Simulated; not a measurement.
## Molecular dynamics, with input and output: C2H7FGeO (part 1 of 6)

The run: molecular dynamics of C2H7FGeO. Method and program: RKS B3LYP/def2-SVP.

It belongs to a series of runs on one base structure; here: dynamics from the start.

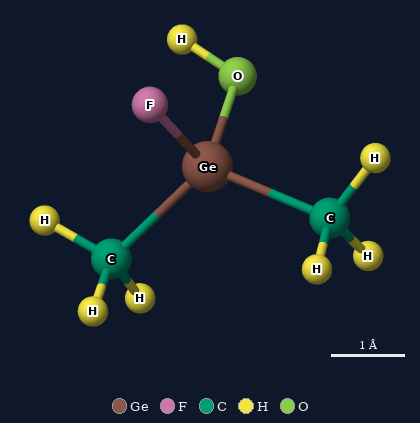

*The input geometry (ball-and-stick view, seen at a tilt). Sticks mark near contacts.*

### Summary

- outcome: finished
- mean temperature over the second half: 57 K
- trajectory: 300 steps, 300 fs
- ensemble: nvt_nose_hoover
- temperature in the input: 100.0 K
- time step: 1.0 fs
- potential energy (last step): −63461.4133 eV
- mean-field energy (last step): −63461.4133 eV
- largest force (length of the vector) (last step): 1.703 eV/Å
- hardware: 2 threads of Arm Neoverse V2, 24 GiB of memory available, shared host
- wall time: 18 min (CPU time 35 min)
- peak memory: 0.31 GiB

### Notes

So short a trajectory is not equilibrated. The mean temperature stays far from the 100 K of the thermostat over the second half: the run isn't equilibrated.

### Input file
```yaml
crystal:
  periodic: [false, false, false]
  atoms:
    - { symbol: Ge, position_ang: [0.033655, -0.12555, -0.111836] }
    - { symbol: F, position_ang: [0.078155, -0.278363, 1.640791] }
    - { symbol: C, position_ang: [1.853037, 0.082784, -0.753115] }
    - { symbol: H, position_ang: [2.456435, -0.797427, -0.486157] }
    - { symbol: H, position_ang: [1.857471, 0.201718, -1.847149] }
    - { symbol: H, position_ang: [2.30062, 0.977675, -0.296867] }
    - { symbol: O, position_ang: [-0.794492, 1.414928, -0.447702] }
    - { symbol: H, position_ang: [-1.679295, 1.466408, -0.062558] }
    - { symbol: C, position_ang: [-0.979307, -1.670416, -0.739837] }
    - { symbol: H, position_ang: [-1.974351, -1.691599, -0.269343] }
    - { symbol: H, position_ang: [-1.102824, -1.628363, -1.833072] }
    - { symbol: H, position_ang: [-0.449604, -2.598995, -0.476353] }
basis:
  gaussian: { orbitals: def2-SVP }
hamiltonian:
  xc: b3lyp
md:
  timestep: 1.0
  n_steps: 300
  ensemble: nvt_nose_hoover
  temperature: 100.0
  initial_velocities: maxwell_boltzmann
  seed: 105242
  nose_hoover: { tau: 300.0, chain_length: 3 }
```

Run as:
```bash
dft run input.yaml --threads 2 --pin off --max-ram 3072MiB --backend cpu --events-out ev --progress --plain --runs-dir out
```

### What the program printed
```
Engine: dft, aarch64-unknown-linux-gnu
Functional definition: B3LYP
  parameter a0 = 0.2
  parameter ax = 0.72
  parameter ac = 0.81
  exchange = (1 - a0 - ax)*slater_x + ax*b88_x + a0*exact_x
  correlation = (1 - ac)*vwn_rpa_c + ac*lyp_c
1319 factors; integrals over basis functions are off by at most 6.1e-4 eV
mean field evaluation 1: about -63448.1283 eV, gradient 8.2e1 eV
mean field evaluation 2: about -63435.7334 eV, gradient 1.2e2 eV
mean field evaluation 4: about -63461.4935 eV, gradient 3.7e0 eV
mean field evaluation 8: about -63461.5317 eV, gradient 1.2e-1 eV
mean field -63461.53169041 eV, -2332.1682738513 hartree, gradient 4.5e-5 eV, S^2 0.000000; 0 other end points of the search recorded, 0 dependent functions left out
the calculation of the forces begins
reference -63461.53194138 eV, -2332.1682830746 hartree; 34, 34 occupied and 89, 89 virtual orbitals, 1319 factors
md step     0: t =     0.00 fs  T =   100.0 K  F+E_penalty+E_count = -63461.53169041 eV  E_kin = 0.129260 eV  conserved = -63461.40243041 eV  (26 SCF iters)
these checks for a lower state are left out or cut short: starts, cluster_reference, orbital_swaps, neighbouring_geometries, increment
1319 factors; integrals over basis functions are off by at most 6.1e-4 eV
mean field evaluation 16: about -63461.5069 eV, gradient 1.2e0 eV
mean field -63461.52217163 eV, -2332.1679240427 hartree, gradient 8.4e-5 eV, S^2 0.000000; 0 other end points of the search recorded, 0 dependent functions left out
the calculation of the forces begins
reference -63461.52242319 eV, -2332.1679332875 hartree; 34, 34 occupied and 89, 89 virtual orbitals, 1319 factors
md step     1: t =     1.00 fs  T =    93.1 K  F+E_penalty+E_count = -63461.52217163 eV  E_kin = 0.120349 eV  conserved = -63461.40182292 eV  (27 SCF iters)
[... from here on the SCF iterations and repeated set-up lines of each step are left out, up to the last step ...]
md step     2: t =     2.00 fs  T =    78.4 K  F+E_penalty+E_count = -63461.50230843 eV  E_kin = 0.101330 eV  conserved = -63461.40097900 eV  (26 SCF iters)
md step     3: t =     3.00 fs  T =    64.7 K  F+E_penalty+E_count = -63461.48450296 eV  E_kin = 0.083618 eV  conserved = -63461.40088592 eV  (27 SCF iters)
md step     4: t =     4.00 fs  T =    53.5 K  F+E_penalty+E_count = -63461.47043436 eV  E_kin = 0.069103 eV  conserved = -63461.40133301 eV  (28 SCF iters)
md step     5: t =     5.00 fs  T =    40.9 K  F+E_penalty+E_count = -63461.45413881 eV  E_kin = 0.052866 eV  conserved = -63461.40127628 eV  (27 SCF iters)
md step     6: t =     6.00 fs  T =    28.1 K  F+E_penalty+E_count = -63461.43688861 eV  E_kin = 0.036349 eV  conserved = -63461.40054499 eV  (27 SCF iters)
md step     7: t =     7.00 fs  T =    22.2 K  F+E_penalty+E_count = -63461.42903662 eV  E_kin = 0.028728 eV  conserved = -63461.40031524 eV  (24 SCF iters)
md step     8: t =     8.00 fs  T =    25.7 K  F+E_penalty+E_count = -63461.43405716 eV  E_kin = 0.033270 eV  conserved = -63461.40079632 eV  (27 SCF iters)
md step     9: t =     9.00 fs  T =    34.2 K  F+E_penalty+E_count = -63461.44526283 eV  E_kin = 0.044184 eV  conserved = -63461.40109105 eV  (27 SCF iters)
md step    10: t =    10.00 fs  T =    43.9 K  F+E_penalty+E_count = -63461.45786581 eV  E_kin = 0.056804 eV  conserved = -63461.40107891 eV  (27 SCF iters)
md step    11: t =    11.00 fs  T =    54.4 K  F+E_penalty+E_count = -63461.47151963 eV  E_kin = 0.070331 eV  conserved = -63461.40121368 eV  (27 SCF iters)
md step    12: t =    12.00 fs  T =    63.8 K  F+E_penalty+E_count = -63461.48398855 eV  E_kin = 0.082407 eV  conserved = -63461.40161558 eV  (27 SCF iters)
md step    13: t =    13.00 fs  T =    67.9 K  F+E_penalty+E_count = -63461.48946825 eV  E_kin = 0.087706 eV  conserved = -63461.40180780 eV  (27 SCF iters)
md step    14: t =    14.00 fs  T =    65.2 K  F+E_penalty+E_count = -63461.48564143 eV  E_kin = 0.084304 eV  conserved = -63461.40139480 eV  (26 SCF iters)
md step    15: t =    15.00 fs  T =    59.9 K  F+E_penalty+E_count = -63461.47849372 eV  E_kin = 0.077456 eV  conserved = -63461.40110709 eV  (27 SCF iters)
md step    16: t =    16.00 fs  T =    54.5 K  F+E_penalty+E_count = -63461.47192604 eV  E_kin = 0.070485 eV  conserved = -63461.40152264 eV  (27 SCF iters)
md step    17: t =    17.00 fs  T =    45.7 K  F+E_penalty+E_count = -63461.46056853 eV  E_kin = 0.059071 eV  conserved = -63461.40158958 eV  (27 SCF iters)
md step    18: t =    18.00 fs  T =    33.4 K  F+E_penalty+E_count = -63461.44382471 eV  E_kin = 0.043130 eV  conserved = -63461.40079592 eV  (27 SCF iters)
md step    19: t =    19.00 fs  T =    25.6 K  F+E_penalty+E_count = -63461.43309451 eV  E_kin = 0.033034 eV  conserved = -63461.40016917 eV  (27 SCF iters)
md step    20: t =    20.00 fs  T =    28.7 K  F+E_penalty+E_count = -63461.43751529 eV  E_kin = 0.037114 eV  conserved = -63461.40051672 eV  (24 SCF iters)
md step    21: t =    21.00 fs  T =    39.4 K  F+E_penalty+E_count = -63461.45208057 eV  E_kin = 0.050884 eV  conserved = -63461.40132199 eV  (27 SCF iters)
md step    22: t =    22.00 fs  T =    49.4 K  F+E_penalty+E_count = -63461.46521667 eV  E_kin = 0.063906 eV  conserved = -63461.40144986 eV  (29 SCF iters)
md step    23: t =    23.00 fs  T =    57.5 K  F+E_penalty+E_count = -63461.47503575 eV  E_kin = 0.074278 eV  conserved = -63461.40091452 eV  (29 SCF iters)
md step    24: t =    24.00 fs  T =    67.9 K  F+E_penalty+E_count = -63461.48859074 eV  E_kin = 0.087726 eV  conserved = -63461.40104276 eV  (29 SCF iters)
md step    25: t =    25.00 fs  T =    79.1 K  F+E_penalty+E_count = -63461.50386624 eV  E_kin = 0.102220 eV  conserved = -63461.40184930 eV  (29 SCF iters)
md step    26: t =    26.00 fs  T =    83.2 K  F+E_penalty+E_count = -63461.50943446 eV  E_kin = 0.107608 eV  conserved = -63461.40205886 eV  (28 SCF iters)
md step    27: t =    27.00 fs  T =    77.8 K  F+E_penalty+E_count = -63461.50184304 eV  E_kin = 0.100557 eV  conserved = -63461.40154715 eV  (26 SCF iters)
md step    28: t =    28.00 fs  T =    67.6 K  F+E_penalty+E_count = -63461.48823065 eV  E_kin = 0.087382 eV  conserved = -63461.40113585 eV  (28 SCF iters)
md step    29: t =    29.00 fs  T =    57.0 K  F+E_penalty+E_count = -63461.47460391 eV  E_kin = 0.073667 eV  conserved = -63461.40124764 eV  (29 SCF iters)
md step    30: t =    30.00 fs  T =    45.3 K  F+E_penalty+E_count = -63461.45957684 eV  E_kin = 0.058511 eV  conserved = -63461.40139600 eV  (27 SCF iters)
md step    31: t =    31.00 fs  T =    31.7 K  F+E_penalty+E_count = -63461.44161278 eV  E_kin = 0.041024 eV  conserved = -63461.40093454 eV  (27 SCF iters)
md step    32: t =    32.00 fs  T =    21.2 K  F+E_penalty+E_count = -63461.42749369 eV  E_kin = 0.027374 eV  conserved = -63461.40047682 eV  (27 SCF iters)
md step    33: t =    33.00 fs  T =    17.9 K  F+E_penalty+E_count = -63461.42357039 eV  E_kin = 0.023138 eV  conserved = -63461.40079803 eV  (27 SCF iters)
md step    34: t =    34.00 fs  T =    19.3 K  F+E_penalty+E_count = -63461.42569433 eV  E_kin = 0.024980 eV  conserved = -63461.40108875 eV  (27 SCF iters)
md step    35: t =    35.00 fs  T =    22.6 K  F+E_penalty+E_count = -63461.42968375 eV  E_kin = 0.029251 eV  conserved = -63461.40081715 eV  (30 SCF iters)
md step    36: t =    36.00 fs  T =    29.9 K  F+E_penalty+E_count = -63461.43896934 eV  E_kin = 0.038704 eV  conserved = -63461.40066323 eV  (27 SCF iters)
md step    37: t =    37.00 fs  T =    42.4 K  F+E_penalty+E_count = -63461.45546889 eV  E_kin = 0.054760 eV  conserved = -63461.40112634 eV  (29 SCF iters)
md step    38: t =    38.00 fs  T =    54.9 K  F+E_penalty+E_count = -63461.47229303 eV  E_kin = 0.071005 eV  conserved = -63461.40173157 eV  (28 SCF iters)
md step    39: t =    39.00 fs  T =    61.6 K  F+E_penalty+E_count = -63461.48081766 eV  E_kin = 0.079672 eV  conserved = -63461.40162298 eV  (26 SCF iters)
md step    40: t =    40.00 fs  T =    63.5 K  F+E_penalty+E_count = -63461.48266211 eV  E_kin = 0.082099 eV  conserved = -63461.40107569 eV  (27 SCF iters)
md step    41: t =    41.00 fs  T =    65.3 K  F+E_penalty+E_count = -63461.48514950 eV  E_kin = 0.084401 eV  conserved = -63461.40129908 eV  (27 SCF iters)
md step    42: t =    42.00 fs  T =    64.9 K  F+E_penalty+E_count = -63461.48522161 eV  E_kin = 0.083925 eV  conserved = -63461.40188552 eV  (29 SCF iters)
md step    43: t =    43.00 fs  T =    57.2 K  F+E_penalty+E_count = -63461.47493958 eV  E_kin = 0.073975 eV  conserved = -63461.40159095 eV  (26 SCF iters)
md step    44: t =    44.00 fs  T =    45.1 K  F+E_penalty+E_count = -63461.45843242 eV  E_kin = 0.058323 eV  conserved = -63461.40076740 eV  (27 SCF iters)
md step    45: t =    45.00 fs  T =    37.0 K  F+E_penalty+E_count = -63461.44767753 eV  E_kin = 0.047873 eV  conserved = -63461.40048848 eV  (27 SCF iters)
md step    46: t =    46.00 fs  T =    36.2 K  F+E_penalty+E_count = -63461.44696787 eV  E_kin = 0.046732 eV  conserved = -63461.40094365 eV  (27 SCF iters)
md step    47: t =    47.00 fs  T =    38.2 K  F+E_penalty+E_count = -63461.44995456 eV  E_kin = 0.049404 eV  conserved = -63461.40128362 eV  (29 SCF iters)
md step    48: t =    48.00 fs  T =    40.2 K  F+E_penalty+E_count = -63461.45204814 eV  E_kin = 0.051923 eV  conserved = -63461.40088493 eV  (29 SCF iters)
md step    49: t =    49.00 fs  T =    45.6 K  F+E_penalty+E_count = -63461.45871475 eV  E_kin = 0.058892 eV  conserved = -63461.40061321 eV  (26 SCF iters)
md step    50: t =    50.00 fs  T =    56.5 K  F+E_penalty+E_count = -63461.47339048 eV  E_kin = 0.073006 eV  conserved = -63461.40121178 eV  (27 SCF iters)
md step    51: t =    51.00 fs  T =    67.1 K  F+E_penalty+E_count = -63461.48760667 eV  E_kin = 0.086742 eV  conserved = -63461.40173703 eV  (26 SCF iters)
md step    52: t =    52.00 fs  T =    71.8 K  F+E_penalty+E_count = -63461.49343507 eV  E_kin = 0.092788 eV  conserved = -63461.40157167 eV  (26 SCF iters)
md step    53: t =    53.00 fs  T =    71.5 K  F+E_penalty+E_count = -63461.49269155 eV  E_kin = 0.092398 eV  conserved = -63461.40127207 eV  (26 SCF iters)
md step    54: t =    54.00 fs  T =    69.0 K  F+E_penalty+E_count = -63461.48950770 eV  E_kin = 0.089160 eV  conserved = -63461.40138012 eV  (26 SCF iters)
md step    55: t =    55.00 fs  T =    63.3 K  F+E_penalty+E_count = -63461.48233537 eV  E_kin = 0.081767 eV  conserved = -63461.40165151 eV  (27 SCF iters)
md step    56: t =    56.00 fs  T =    52.2 K  F+E_penalty+E_count = -63461.46769101 eV  E_kin = 0.067455 eV  conserved = -63461.40136424 eV  (27 SCF iters)
md step    57: t =    57.00 fs  T =    39.2 K  F+E_penalty+E_count = -63461.45014387 eV  E_kin = 0.050619 eV  conserved = -63461.40069035 eV  (27 SCF iters)
md step    58: t =    58.00 fs  T =    30.7 K  F+E_penalty+E_count = -63461.43916602 eV  E_kin = 0.039646 eV  conserved = -63461.40071376 eV  (27 SCF iters)
md step    59: t =    59.00 fs  T =    26.9 K  F+E_penalty+E_count = -63461.43470639 eV  E_kin = 0.034770 eV  conserved = -63461.40115438 eV  (27 SCF iters)
md step    60: t =    60.00 fs  T =    24.1 K  F+E_penalty+E_count = -63461.43090293 eV  E_kin = 0.031179 eV  conserved = -63461.40096361 eV  (28 SCF iters)
md step    61: t =    61.00 fs  T =    24.0 K  F+E_penalty+E_count = -63461.43024894 eV  E_kin = 0.031050 eV  conserved = -63461.40045993 eV  (28 SCF iters)
md step    62: t =    62.00 fs  T =    31.4 K  F+E_penalty+E_count = -63461.43977450 eV  E_kin = 0.040534 eV  conserved = -63461.40052596 eV  (24 SCF iters)
md step    63: t =    63.00 fs  T =    45.3 K  F+E_penalty+E_count = -63461.45839141 eV  E_kin = 0.058514 eV  conserved = -63461.40119858 eV  (27 SCF iters)
md step    64: t =    64.00 fs  T =    58.8 K  F+E_penalty+E_count = -63461.47627500 eV  E_kin = 0.076005 eV  conserved = -63461.40163992 eV  (27 SCF iters)
md step    65: t =    65.00 fs  T =    67.5 K  F+E_penalty+E_count = -63461.48715355 eV  E_kin = 0.087255 eV  conserved = -63461.40132889 eV  (27 SCF iters)
md step    66: t =    66.00 fs  T =    73.9 K  F+E_penalty+E_count = -63461.49519769 eV  E_kin = 0.095560 eV  conserved = -63461.40113517 eV  (27 SCF iters)
md step    67: t =    67.00 fs  T =    79.5 K  F+E_penalty+E_count = -63461.50285136 eV  E_kin = 0.102718 eV  conserved = -63461.40170592 eV  (26 SCF iters)
md step    68: t =    68.00 fs  T =    78.9 K  F+E_penalty+E_count = -63461.50237394 eV  E_kin = 0.102025 eV  conserved = -63461.40199828 eV  (26 SCF iters)
md step    69: t =    69.00 fs  T =    69.6 K  F+E_penalty+E_count = -63461.48965269 eV  E_kin = 0.089921 eV  conserved = -63461.40145427 eV  (26 SCF iters)
md step    70: t =    70.00 fs  T =    56.7 K  F+E_penalty+E_count = -63461.47240871 eV  E_kin = 0.073334 eV  conserved = -63461.40085947 eV  (27 SCF iters)
md step    71: t =    71.00 fs  T =    46.7 K  F+E_penalty+E_count = -63461.45943338 eV  E_kin = 0.060383 eV  conserved = -63461.40088756 eV  (27 SCF iters)
md step    72: t =    72.00 fs  T =    39.7 K  F+E_penalty+E_count = -63461.45059186 eV  E_kin = 0.051253 eV  conserved = -63461.40121999 eV  (29 SCF iters)
md step    73: t =    73.00 fs  T =    32.9 K  F+E_penalty+E_count = -63461.44163169 eV  E_kin = 0.042567 eV  conserved = -63461.40098367 eV  (27 SCF iters)
md step    74: t =    74.00 fs  T =    29.4 K  F+E_penalty+E_count = -63461.43640316 eV  E_kin = 0.038029 eV  conserved = -63461.40032637 eV  (27 SCF iters)
md step    75: t =    75.00 fs  T =    35.1 K  F+E_penalty+E_count = -63461.44394314 eV  E_kin = 0.045407 eV  conserved = -63461.40052286 eV  (27 SCF iters)
md step    76: t =    76.00 fs  T =    47.9 K  F+E_penalty+E_count = -63461.46133370 eV  E_kin = 0.061979 eV  conserved = -63461.40138742 eV  (27 SCF iters)
md step    77: t =    77.00 fs  T =    59.3 K  F+E_penalty+E_count = -63461.47618754 eV  E_kin = 0.076642 eV  conserved = -63461.40163809 eV  (29 SCF iters)
md step    78: t =    78.00 fs  T =    65.8 K  F+E_penalty+E_count = -63461.48424269 eV  E_kin = 0.085099 eV  conserved = -63461.40130716 eV  (29 SCF iters)
md step    79: t =    79.00 fs  T =    70.2 K  F+E_penalty+E_count = -63461.48978576 eV  E_kin = 0.090777 eV  conserved = -63461.40124915 eV  (26 SCF iters)
md step    80: t =    80.00 fs  T =    72.8 K  F+E_penalty+E_count = -63461.49350355 eV  E_kin = 0.094147 eV  conserved = -63461.40167876 eV  (27 SCF iters)
md step    81: t =    81.00 fs  T =    69.5 K  F+E_penalty+E_count = -63461.48928947 eV  E_kin = 0.089822 eV  conserved = -63461.40187209 eV  (27 SCF iters)
md step    82: t =    82.00 fs  T =    58.7 K  F+E_penalty+E_count = -63461.47472143 eV  E_kin = 0.075898 eV  conserved = -63461.40130316 eV  (27 SCF iters)
md step    83: t =    83.00 fs  T =    46.1 K  F+E_penalty+E_count = -63461.45783619 eV  E_kin = 0.059529 eV  conserved = -63461.40084895 eV  (27 SCF iters)
md step    84: t =    84.00 fs  T =    36.0 K  F+E_penalty+E_count = -63461.44504983 eV  E_kin = 0.046530 eV  conserved = -63461.40111019 eV  (26 SCF iters)
md step    85: t =    85.00 fs  T =    27.0 K  F+E_penalty+E_count = -63461.43335754 eV  E_kin = 0.034896 eV  conserved = -63461.40109025 eV  (29 SCF iters)
md step    86: t =    86.00 fs  T =    19.6 K  F+E_penalty+E_count = -63461.42320838 eV  E_kin = 0.025353 eV  conserved = -63461.40051339 eV  (29 SCF iters)
md step    87: t =    87.00 fs  T =    19.4 K  F+E_penalty+E_count = -63461.42268398 eV  E_kin = 0.025089 eV  conserved = -63461.40027744 eV  (27 SCF iters)
md step    88: t =    88.00 fs  T =    28.7 K  F+E_penalty+E_count = -63461.43514896 eV  E_kin = 0.037078 eV  conserved = -63461.40078426 eV  (27 SCF iters)
md step    89: t =    89.00 fs  T =    42.2 K  F+E_penalty+E_count = -63461.45314125 eV  E_kin = 0.054488 eV  conserved = -63461.40141276 eV  (29 SCF iters)
md step    90: t =    90.00 fs  T =    53.5 K  F+E_penalty+E_count = -63461.46760697 eV  E_kin = 0.069107 eV  conserved = -63461.40132283 eV  (28 SCF iters)
md step    91: t =    91.00 fs  T =    63.2 K  F+E_penalty+E_count = -63461.47974432 eV  E_kin = 0.081743 eV  conserved = -63461.40090200 eV  (29 SCF iters)
md step    92: t =    92.00 fs  T =    74.7 K  F+E_penalty+E_count = -63461.49490004 eV  E_kin = 0.096542 eV  conserved = -63461.40135169 eV  (29 SCF iters)
md step    93: t =    93.00 fs  T =    83.1 K  F+E_penalty+E_count = -63461.50652770 eV  E_kin = 0.107470 eV  conserved = -63461.40215855 eV  (27 SCF iters)
md step    94: t =    94.00 fs  T =    80.7 K  F+E_penalty+E_count = -63461.50314930 eV  E_kin = 0.104327 eV  conserved = -63461.40203562 eV  (27 SCF iters)
md step    95: t =    95.00 fs  T =    68.3 K  F+E_penalty+E_count = -63461.48622443 eV  E_kin = 0.088290 eV  conserved = -63461.40124961 eV  (27 SCF iters)
md step    96: t =    96.00 fs  T =    53.9 K  F+E_penalty+E_count = -63461.46714130 eV  E_kin = 0.069694 eV  conserved = -63461.40084674 eV  (27 SCF iters)
md step    97: t =    97.00 fs  T =    42.1 K  F+E_penalty+E_count = -63461.45203677 eV  E_kin = 0.054398 eV  conserved = -63461.40110524 eV  (26 SCF iters)
md step    98: t =    98.00 fs  T =    31.0 K  F+E_penalty+E_count = -63461.43769621 eV  E_kin = 0.040008 eV  conserved = -63461.40120675 eV  (27 SCF iters)
```
